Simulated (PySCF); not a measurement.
(HMg-mu-Me)2 (C₂H₈Mg₂).

Computed with PySCF, PBE/def2-SVPD, geometry: GFN2-xTB. No frequency check shows the geometry to be a minimum.

Cartesian coordinates (Å):

```
Mg1     -0.8651    1.0847   -0.2270
H2      -1.1662    2.4699   -1.0778
C3       1.6707    0.8033    0.3902
Mg4      0.8651   -1.0847   -0.2270
H5       1.1662   -2.4699   -1.0778
C6      -1.6707   -0.8033    0.3902
H7       1.7132    1.4656   -0.4904
H8       2.6881    0.8104    0.8010
H9       1.0571    1.3235    1.1502
H10     -1.7132   -1.4656   -0.4904
H11     -2.6881   -0.8104    0.8010
H12     -1.0571   -1.3235    1.1502
```

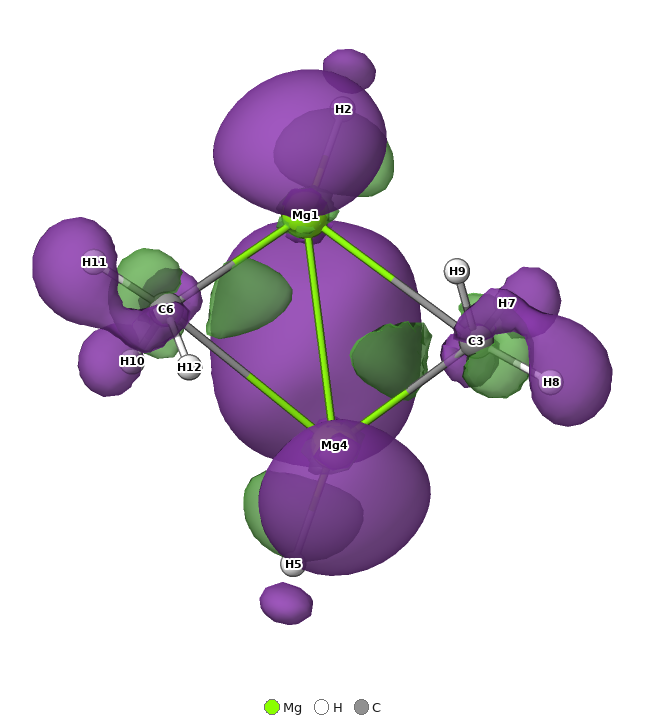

Fukui function f⁺ = ρ(N+1) − ρ(N) at fixed geometry, surfaces at ±0.008 e/Å³ (purple positive, green negative).

> On which atoms does the density change most on addition of an electron?

f⁺ (Hirshfeld-condensed) is largest on Mg1 and Mg4 (0.36 each); the vertical electron affinity is 0.06 eV (the stability of the anion's solution wasn't checked; the anion's highest orbital has positive energy, so this value and f⁺ depend on the basis). Condensed values hint at sites of nucleophilic attack but needn't mark the atom that reacts. Orbital relaxation makes it negative in places (0.11 e in all).

Cost: the PySCF run behind this (12 atoms in its input) took 2.1 min (wall time) on one thread of Arm Neoverse V1. The host was shared with other jobs, which can slow a run.
